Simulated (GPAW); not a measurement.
# Bands of PbTe along high-symmetry lines

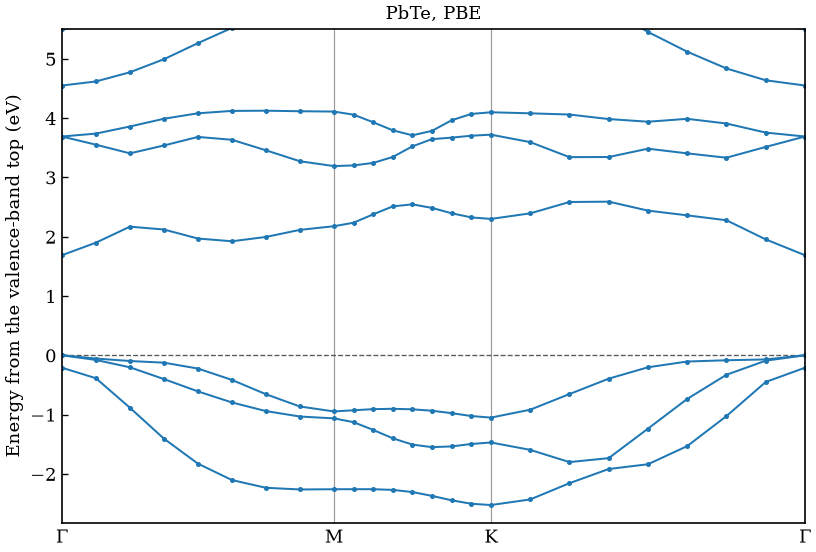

A single layer of PbTe with a hexagonal cell, 1.7 Å from its lowest to its highest nuclei, a = 4.337 Å in the plane. The bands below were calculated in GPAW with the PBE functional (a plane-wave cutoff of 450 eV). Dots are the computed points. Zero is the top of the valence band.

Both band edges lie at Γ on this path. The smallest gap on the path, 1.69 eV, is a vertical one to within 0.01 eV. The uppermost set of filled bands, three in number, spans 2.5 eV on these lines. Gaps from PBE tend to fall short of measured ones, often by a third or more. Spin–orbit coupling is left out.

Measured cost of this study's runs, whether or not they are used above (GPAW, PBE, TePb, 2 atoms, cutoff 450 eV), all on 8 MPI ranks of Intel Xeon Platinum 8259CL at 2.50GHz (Skylake/Cascade Lake), shared host:

| run | k-mesh | wall time |
| --- | --- | --- |
| SCF | 9×9×1 | 9.4 s |
| bands | – | 11 s |

Each time is that of one step. Some steps read the files of earlier runs, which need not all be listed here.
